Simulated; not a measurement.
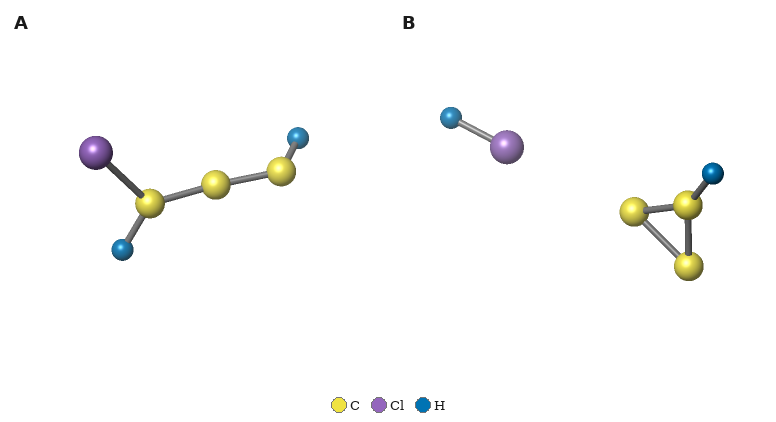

2 stationary structures of one formula. Charge −1, singlet. Geometries: PBE0-D4/def2-TZVPD. Electronic energies: RHF-CCSD(T) (frozen core)/def2-TZVPPD, without zero-point energy. No frequency run is at hand to confirm each as a minimum.

> Which is lowest in energy, and by how much?

A is lowest (C1); B lies 52.8 kcal/mol above it (Cs).

Timing: of two timed runs behind this (CCSD(T)/def2-TZVPPD; inputs of 6 atoms), the shorter took 61 s of wall time and the longer 66 s, on 2 threads of Arm Neoverse V1. The hosts were shared with other jobs. The program was a development build.
